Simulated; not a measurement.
# Layer-resolved density of states of 1T-PtTe₂ bilayer

The density of states of 1T-PtTe₂ bilayer, projected onto the atoms of each layer (PBE-D3(BJ), 12 × 12 k-points in the plane). Symbols along the top name the layers, the dashed line is the Fermi level. The brightest or darkest 1 % of values share one colour.

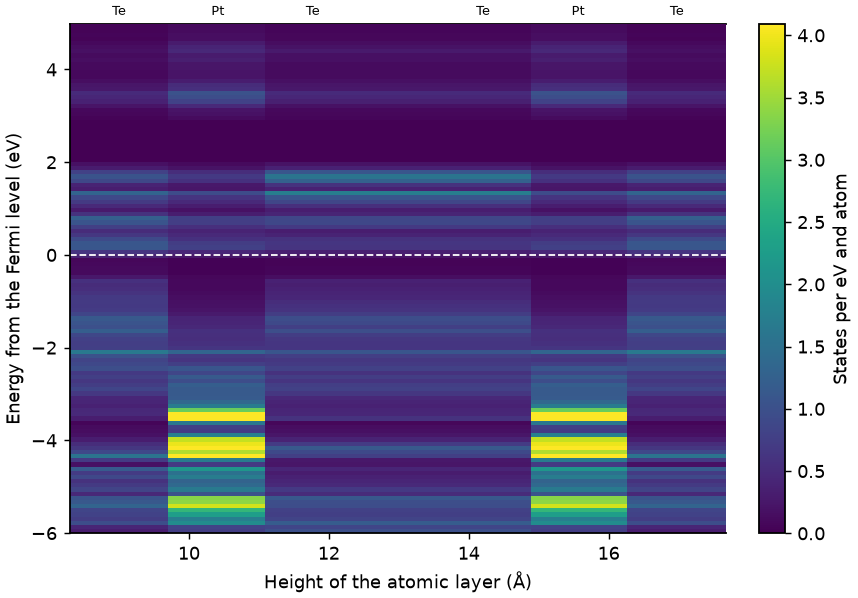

Within 1 eV of the Fermi level the Te layers at 9.0 and 17.0 Å have the most states, 0.58 per eV and atom, and the Pt layers at 10.4 and 15.6 Å the fewest, 0.31. Spin–orbit coupling is left out. The sheet is a model: the run doesn't tell whether it can be made.

Values given without a source come from calculations.

The run (SCF, bands and DOS, PBE-D3(BJ), Te2Pt, 6 atoms, k-mesh 12×12×1, cutoff 420 eV) took 31 s on 4 threads of Intel Xeon at 2.70GHz, shared host.
